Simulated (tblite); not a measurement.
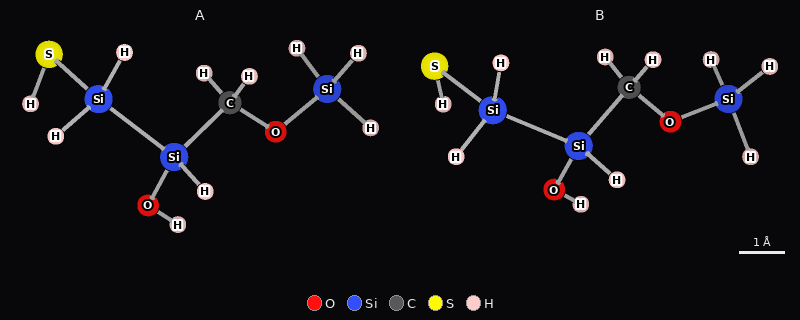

Two geometries of CH₁₀O₂SSi₃, drawn at one scale. One is the start of a relaxation, the other its converged end. The picture is a ball-and-stick view, seen at a tilt.

Level of theory: GFN2-xTB geometry optimisation, gas phase (tblite 0.8.0). 

> Which one is relaxed?

Structure B is the relaxed one. The energy falls by 7.29 kcal/mol in 90 geometry steps. The largest move after the best rigid fit is that of an H atom, 0.82 Å. By element the largest moves are H 0.82 Å, S 0.48 Å, O 0.38 Å, C 0.35 Å, Si 0.30 Å. Near-neighbour distances that change, for instance: O–Si 1.662 → 1.621 Å, H–Si 1.499 → 1.460 Å, Si–Si 2.329 → 2.303 Å, C–O 1.437 → 1.416 Å. Bond angles that change, for instance: C–O–Si 118.0° → 128.5°, O–Si–H 109.0° → 98.5°, Si–C–O 113.5° → 103.8°. Among other motions, groups turn about S–Si by about 20°. Cost: 1.5 s on 1 thread of Arm Neoverse N1 (shared host).
